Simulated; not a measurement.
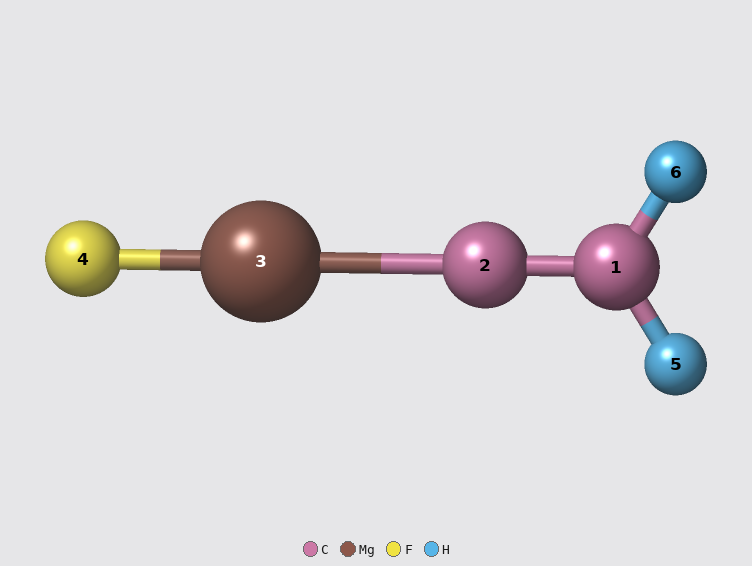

The species has charge +1 and is a spin singlet. Computed geometry: PBE0-D4/def2-TZVP optimisation. No frequency run is at hand to confirm it as a minimum.

Which atoms are bonded, and how long are the bonds?

```
  bond  length (Å)
 C1–C2       1.266
 C1–H5       1.098
 C1–H6       1.098
C2–Mg3       2.170
Mg3–F4       1.716
```

Cost: the PBE0-D4/def2-TZVP run behind this (6 atoms in its input) needed 18 s of wall time on 2 threads of Arm Neoverse V2. The host was shared, so the time is rough. The program was a development build.
